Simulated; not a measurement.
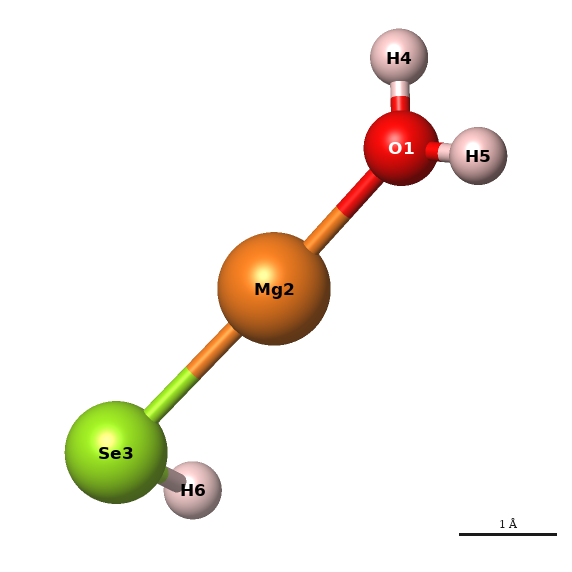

The atoms are numbered. State: charge +1, singlet. The computed structure is the end point of a PBE-D4/def2-SVP optimisation. No frequency run is at hand to confirm it as a minimum.

List the bonds and their lengths.

| bond | length (Å) |
| --- | --- |
| O1–Mg2 | 2.018 |
| O1–H4 | 0.982 |
| O1–H5 | 0.982 |
| Mg2–Se3 | 2.395 |
| Se3–H6 | 1.491 |

Cost: the calculation behind this (6 atoms in its input) needed 37 s (wall time) on 2 threads of Arm Neoverse V1. The host was shared with other jobs. The program was a development build.
